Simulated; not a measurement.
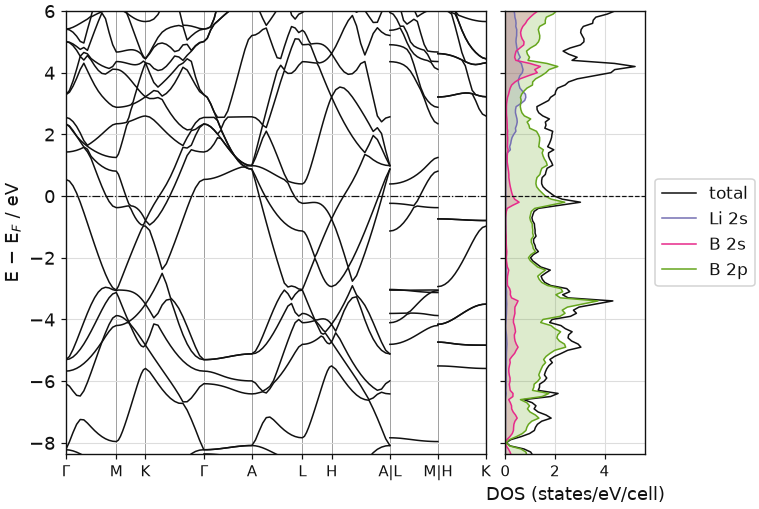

Describe the figure.

Band structure and density of states of LiB$_{3}$, space group P6/mmm, 8 atoms in the cell. Level of theory: DFT PBE, scalar-relativistic, plane waves, PAW, no spin polarisation, 12×12×10 k mesh, 420 eV cutoff. Energies are counted from the Fermi level. The partial curves are projected on Löwdin-orthogonalised atomic shells.

A metal: 3 bands cross the Fermi level along this path. Bands cross the Fermi level on Γ–M, M–K, K–Γ, A–L, H–A and L–M, and not on Γ–A, L–H and H–K. At H the nearest levels lie 0.74 eV below and 3.21 eV above the Fermi level. The density of states at the Fermi level is about 2.1 per eV and cell (mean within 0.25 eV), or 0.27 per atom.

The structure is an invented one, so it need not be a known or stable phase.

The PBE single point behind this (8 atoms in its input) took 1.7 min (wall time) on one thread of Arm Neoverse V1, with a peak memory of 0.54 GiB. The host was shared with other jobs. The program was a development build.
